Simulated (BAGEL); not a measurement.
# HF/STO-3G (density fitting with qzvpp-jkfit) run of Si2H5OF (SMILES O[SiH2][SiH2]F)

Aim: the energy change on altering one bond length of Si2H5OF at HF/STO-3G (density fitting with qzvpp-jkfit), from 2 runs. 

The results are computed with BAGEL 1.2.2.

3 further runs of the same task are left out: 1 that didn't finish, 2 set aside as unsound or not needed.

**1. The molecule**

Si2H5OF: 9 atoms, total charge 0, spin state singlet. SMILES: `O[SiH2][SiH2]F`. Geometry: relaxed at PBE0-D4/def2-TZVP. This is one conformer, not always the lowest.

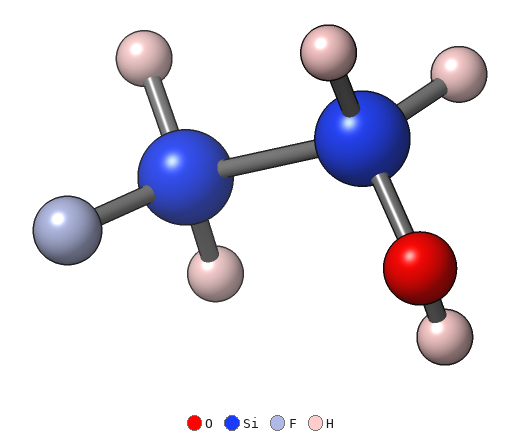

The structure, seen from a chosen angle (oxygen red, silicon blue, fluorine light blue, hydrogen pink).

**2. A single-point energy at HF/STO-3G (density fitting with qzvpp-jkfit)**

File job.json:

```json
{ "bagel": [

{
  "title": "molecule",
  "basis": "sto-3g",
  "df_basis": "qzvpp-jkfit",
  "angstrom": true,
  "geometry": [
    { "atom": "O", "xyz": [      -0.736600,       1.478100,      -1.289100 ] },
    { "atom": "Si", "xyz": [       0.519200,       0.652700,      -0.604800 ] },
    { "atom": "Si", "xyz": [      -0.171900,      -1.086100,       0.820800 ] },
    { "atom": "F", "xyz": [      -0.961500,      -2.225600,       0.008000 ] },
    { "atom": "H", "xyz": [      -1.388700,       1.870700,      -0.707600 ] },
    { "atom": "H", "xyz": [       1.385300,       1.547800,       0.220500 ] },
    { "atom": "H", "xyz": [       1.318300,       0.125300,      -1.737200 ] },
    { "atom": "H", "xyz": [       1.000300,      -1.724100,       1.479000 ] },
    { "atom": "H", "xyz": [      -1.090400,      -0.581300,       1.879500 ] }
  ]
},

{
  "title": "hf"
},

{
  "title": "print",
  "file": "orbitals.molden",
  "orbitals": true
}

]}
```

Launch:

```console
$ BAGEL_NUM_THREADS=1 BAGEL job.json > job.out
```

What it wrote:

```text
* using 1 threads per process

  ===============================================================
  ===============================================================

  *** Geometry ***

  { "atom" : "O", "xyz" : [     -1.391972,      2.793204,     -2.436046 ] },
  { "atom" : "Si", "xyz" : [      0.981146,      1.233424,     -1.142906 ] },
  { "atom" : "Si", "xyz" : [     -0.324844,     -2.052432,      1.551087 ] },
  { "atom" : "F", "xyz" : [     -1.816972,     -4.205774,      0.015118 ] },
  { "atom" : "H", "xyz" : [     -2.624263,      3.535111,     -1.337170 ] },
  { "atom" : "H", "xyz" : [      2.617838,      2.924918,      0.416685 ] },
  { "atom" : "H", "xyz" : [      2.491226,      0.236783,     -3.282832 ] },
  { "atom" : "H", "xyz" : [      1.890293,     -3.258077,      2.794905 ] },
  { "atom" : "H", "xyz" : [     -2.060557,     -1.098498,      3.551740 ] },

  Number of auxiliary basis functions:      500

  Since a DF basis is specified, we compute 2- and 3-index integrals:
    o Being stored without compression. Storage requirement is 0.004 GB

  Number of basis functions:       33
  Number of electrons      :       50

    * METHOD: MOLECULE                             0.18

  *** RHF ***

  === Nuclear Repulsion ===
   222.2607047634

      * DIIS with orbital gradients will be used.

  === RHF iteration (sto-3g) ===
      0       -745.91421077          0.01551785           0.03
      1       -746.01230910          0.00373009           0.02
      2       -746.01840273          0.00086000           0.02
      3       -746.01895363          0.00013231           0.02
      4       -746.01896790          0.00003240           0.02
      5       -746.01896876          0.00000348           0.02
      6       -746.01896877          0.00000082           0.02
      7       -746.01896877          0.00000022           0.02
      8       -746.01896877          0.00000006           0.02
      9       -746.01896877          0.00000001           0.02
     10       -746.01896877          0.00000000           0.02
    * SCF iteration converged.

    * Permanent dipole moment:
           (   -0.162358,    -0.338934,    -0.593882) a.u.

    * METHOD: HF                                   0.33

    * METHOD: PRINT                                0.00

  ===============================================================
```

It took 0.75 s on 1 thread of AMD EPYC 7B13 (Zen 3), shared host; peak memory 0.081 GiB.

**3. The distorted shape**

File input.json:

```json
{ "bagel": [

{
  "title": "molecule",
  "basis": "sto-3g",
  "df_basis": "qzvpp-jkfit",
  "angstrom": true,
  "geometry": [
    { "atom": "O", "xyz": [   -1.429508,    0.761991,   -1.949367 ] },
    { "atom": "Si", "xyz": [   -0.173708,   -0.063409,   -1.265067 ] },
    { "atom": "Si", "xyz": [   -0.864808,   -1.802209,    0.160533 ] },
    { "atom": "F", "xyz": [   -1.654408,   -2.941709,   -0.652267 ] },
    { "atom": "H", "xyz": [   -2.081608,    1.154591,   -1.367867 ] },
    { "atom": "H", "xyz": [    1.385300,    1.547800,    0.220500 ] },
    { "atom": "H", "xyz": [    0.625392,   -0.590809,   -2.397467 ] },
    { "atom": "H", "xyz": [    0.307392,   -2.440209,    0.818733 ] },
    { "atom": "H", "xyz": [   -1.783308,   -1.297409,    1.219233 ] }
  ]
},
{ "title": "hf", "charge": 0 },
{ "title": "print", "file": "orbitals.molden", "orbitals": true }

]}
```

Launch:

```console
$ BAGEL_NUM_THREADS=1 BAGEL input.json > input.out
```

What it wrote:

```text
* using 1 threads per process

  ===============================================================
  ===============================================================

  *** Geometry ***

  { "atom" : "O", "xyz" : [     -2.701379,      1.439954,     -3.683770 ] },
  { "atom" : "Si", "xyz" : [     -0.328261,     -0.119826,     -2.390630 ] },
  { "atom" : "Si", "xyz" : [     -1.634250,     -3.405681,      0.303363 ] },
  { "atom" : "F", "xyz" : [     -3.126378,     -5.559024,     -1.232606 ] },
  { "atom" : "H", "xyz" : [     -3.933669,      2.181861,     -2.584894 ] },
  { "atom" : "H", "xyz" : [      2.617838,      2.924918,      0.416685 ] },
  { "atom" : "H", "xyz" : [      1.181820,     -1.116467,     -4.530556 ] },
  { "atom" : "H", "xyz" : [      0.580887,     -4.611327,      1.547181 ] },
  { "atom" : "H", "xyz" : [     -3.369964,     -2.451748,      2.304016 ] },

  Number of auxiliary basis functions:      500

  Since a DF basis is specified, we compute 2- and 3-index integrals:
    o Being stored without compression. Storage requirement is 0.004 GB

  Number of basis functions:       33
  Number of electrons      :       50

    * METHOD: MOLECULE                             0.17

  *** RHF ***

  === Nuclear Repulsion ===
   218.6968510843

      * DIIS with orbital gradients will be used.

  === RHF iteration (sto-3g) ===
      0       -745.58021492          0.01845938           0.03
      1       -745.73303154          0.00935172           0.02
      2       -745.77667226          0.00182595           0.02
      3       -745.77877067          0.00061045           0.02
      4       -745.77903365          0.00012324           0.02
      5       -745.77904647          0.00003825           0.02
      6       -745.77904794          0.00000946           0.02
      7       -745.77904802          0.00000260           0.02
      8       -745.77904803          0.00000082           0.02
      9       -745.77904803          0.00000023           0.02
     10       -745.77904803          0.00000007           0.02
     11       -745.77904803          0.00000002           0.02
     12       -745.77904803          0.00000001           0.02
    * SCF iteration converged.

    * Permanent dipole moment:
           (    0.390717,     0.161610,    -0.215237) a.u.

    * METHOD: HF                                   0.37

    * METHOD: PRINT                                0.00

  ===============================================================
```

It took 0.79 s on 1 thread of AMD EPYC 7B13 (Zen 3), shared host; peak memory 0.081 GiB.

**4. What came out**

At HF/STO-3G (density fitting with qzvpp-jkfit):

| quantity | value |
| --- | --- |
| first shape: total energy | -746.01897 Eh |
| first shape: dipole moment | 1.79 D |
| first shape: HOMO energy | -7.77 eV |
| first shape: LUMO energy | 10.49 eV |
| first shape: HOMO–LUMO gap | 18.26 eV |
| distorted shape: total energy | -745.77905 Eh |
| distorted shape: dipole moment | 1.21 D |
| distorted shape: HOMO energy | -5.03 eV |
| distorted shape: LUMO energy | 3.98 eV |
| distorted shape: HOMO–LUMO gap | 9.02 eV |
| energy change with the Si2–H6 bond stretched from 1.494 to 2.689 Å | 6.529 eV |

**Reading.** One bond (distorted shape) is far stretched, which a spin-restricted single reference describes badly; a broken-symmetry solution may lie lower. With the Si2–H6 bond stretched from 1.494 to 2.689 Å the energy rises by 6.53 eV (151 kcal/mol). The first shape isn't relaxed at this level, so the change isn't measured from a minimum. A restricted reference can't describe the breaking bond well at this length. The minimal basis adds a large error of its own.
